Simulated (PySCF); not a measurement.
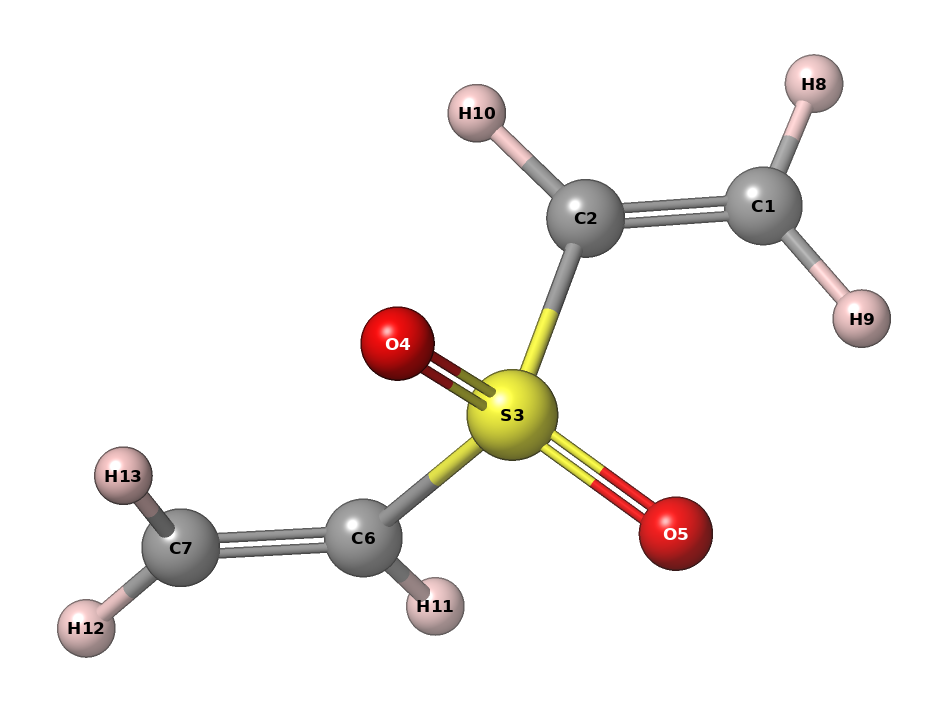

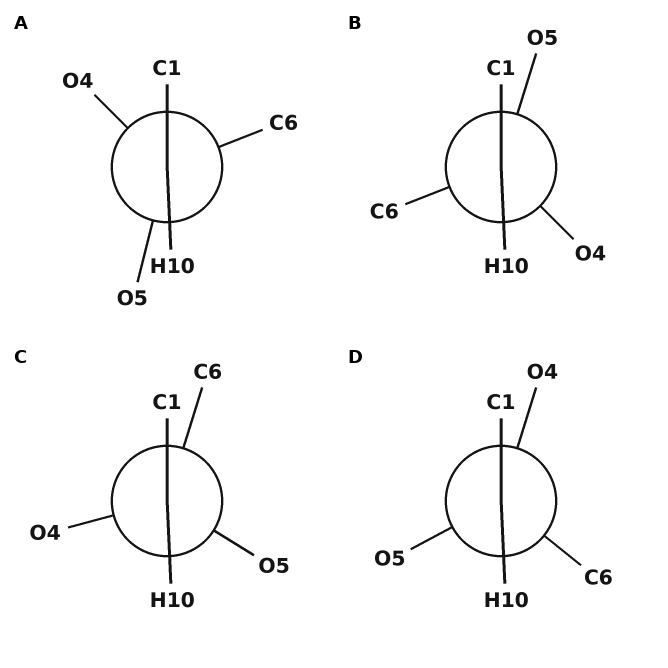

Distant atoms are faded towards the background colour. Bonds that would overlap in a projection are set slightly apart. The geometry was computed by an optimisation with PBE0-D3(BJ)/def2-SVP. No frequency run is at hand to confirm it as a minimum.

Which Newman projection shows the view along C2–S3, with C2 in front?

Answer. B. The torsion angle C1–C2–S3–O4 is 135°, anticlinal.

Run time: the PBE0-D3(BJ)/def2-SVP geometry optimisation behind this (13 atoms in its input) took 50 s on one thread (processor not recorded).
